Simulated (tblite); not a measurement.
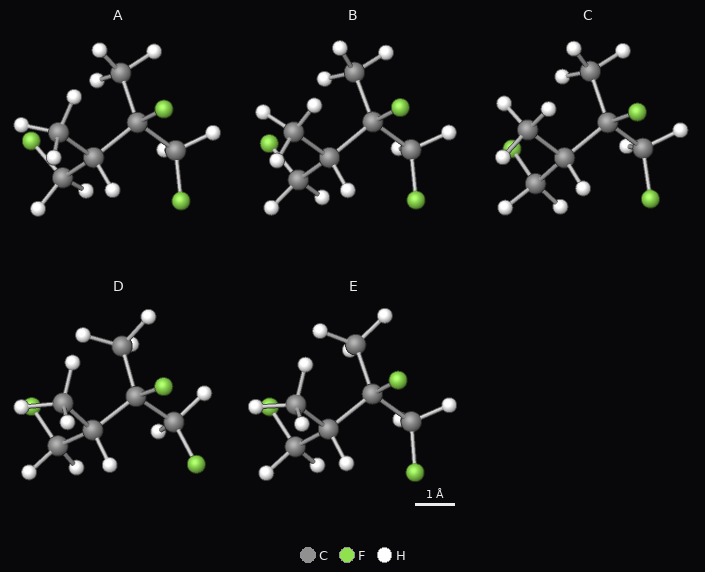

5 geometries from one relaxation of C₆H₁₁F₃, in shuffled order. A ball-and-stick model, seen at a tilt.

Theory: GFN2-xTB geometry optimisation, gas phase in tblite 0.8.0. 

Q: Order the frames from highest to lowest energy.

A: D, E, A, B, C. They are steps 0, 43, 80, 91, 159, at +0.663 eV, +0.173 eV, +0.126 eV, +0.059 eV relative to the last. The energy falls by 0.663 eV in 159 geometry steps. The atom that moves furthest after the best rigid fit is an H atom (1.09 Å). Largest moves by element: H 1.09 Å, F 0.59 Å, C 0.31 Å. Near-neighbour distances that change, for instance: C–H 1.141 → 1.088 Å, C–C 1.494 → 1.544 Å, C–C 1.481 → 1.528 Å, C–H 1.124 → 1.084 Å. Among the angles between lasting bonds that change: H–C–H 104.0° → 109.2°, C–C–H 104.9° → 109.5°, H–C–H 105.2° → 109.5°. Groups turn about C–C by about 60°, C–C by about 50°, C–C by about 20°.

Run time: the GFN2-xTB geometry optimisation behind this (20 atoms in its input) took 0.86 s of wall time on one thread of Arm Neoverse V2, with a peak memory of 0.18 GiB. The host was shared with other jobs.
